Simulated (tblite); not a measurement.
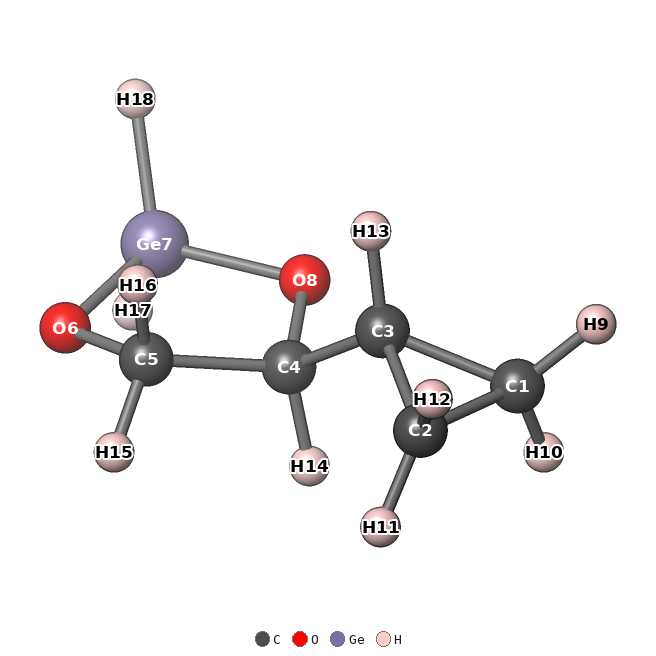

Depth is shown by fading: the farther an atom, the more it takes the colour of the background. The computed structure is the end point of a GFN2-xTB optimisation. A GFN2-xTB frequency run at this geometry shows a minimum.

What is the conformation of the ring C4–C5–O6–Ge7–O8?

Answer. It is between envelope and twist. The Cremer–Pople amplitude Q is 0.26 Å.

Give the torsion angles round the ring, beginning with the bond from its second to its third atom.

Answer. −25°, 11°, 7°, −21°, 30°.

Time and hardware: the GFN2-xTB harmonic vibrations run behind this (18 atoms in its input) took 1.1 s of wall time on one thread of Arm Neoverse N1, with a peak memory of 0.18 GiB. The host was shared with other jobs.
